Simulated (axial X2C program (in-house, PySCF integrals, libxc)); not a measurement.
SgS⁻: relativistic diatomic calculation

System: SgS⁻, single determinant with M_S = 3/2 and |Λ| = 1.
Method: B3LYP, spin-free X2C-1e, Sg dyall-acv3z, S dyall-av3z (cores contracted) (axial X2C program (in-house, PySCF integrals, libxc)).

Input:
```
{"zs": [106, 16], "q": -1, "bas": ["dyall-acv3z", "dyall-av3z"], "levels": ["PBE0", "HF", "B3LYP"], "cc": true, "r0": 2.22, "thr": -1.0, "nmax": 90, "npts": 10, "nst": 2, "ntry": 6}
```

The line is the task of a batch: nuclear charges, charge, bases, the levels to run, a first guess of the distance and further settings. This report covers B3LYP without spin-orbit coupling. The log is that of the reference distance 2.209 Å.

Hardware: 1 thread of AMD EPYC (Zen 3), 24 GiB of memory available, shared host.

The run was one of a batch that the task file lists, launched with:
```bash
python <driver script> task.json out
```

Output:
```
spin-free X2C-1e  B3LYP
basis functions 293  fitting functions 1310  grid points 5081
iter        total energy     max residual
   1     -40933.334143265     3.30e-01
   2     -40933.336033957     3.92e-03
   3     -40933.336256604     3.24e-02
   4     -40933.336287672     9.23e-03
   5     -40933.336329986     1.03e-02
   6     -40933.336341338     1.95e-03
   7     -40933.336344411     1.20e-03
   8     -40933.336345642     8.22e-04
   9     -40933.336346306     1.85e-04
  10     -40933.336346520     1.44e-04
  11     -40933.336346561     8.00e-05
  12     -40933.336346567     7.54e-06
converged
one-electron -56090.05767896  Coulomb 15417.60070334  exact exchange -130.76425356  xc functional -536.40056316  nuclear repulsion 406.28544578
```

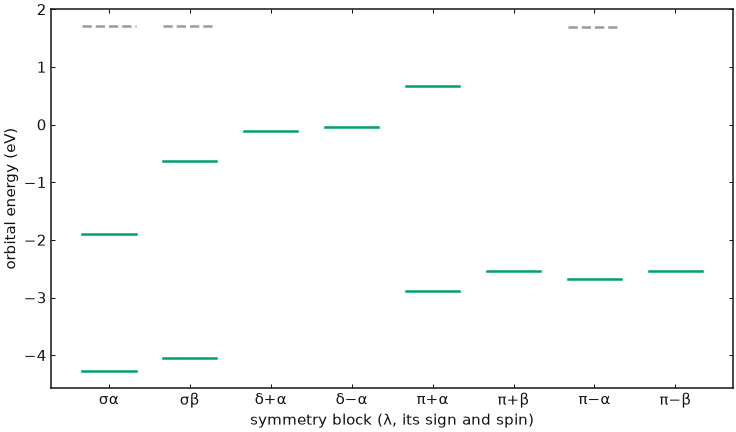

Fig. 1: Orbital energies near the frontier at 2.21 Å, filled (solid) and empty (dashed); a label such as π−α means λ = −1 and α spin. The highest filled orbital (π+α; 49 % Sg d, 26 % Sg p) lies at 0.68 eV, the lowest empty one (π−α; 94 % Sg p, 5 % Sg d) at 1.70 eV. A filled level above zero is held only by the finite basis .

Outcome:

```
                    quantity                                        value
                     outcome  not converged in a step after the SCF shown
largest ⟨S²⟩ along the curve                                         3.80
                   wall time                                        1.6 s
                 peak memory                                      0.9 GiB
```

What went wrong:

The SCF whose log is shown converged, but a later step did not. The run therefore gave no full result.
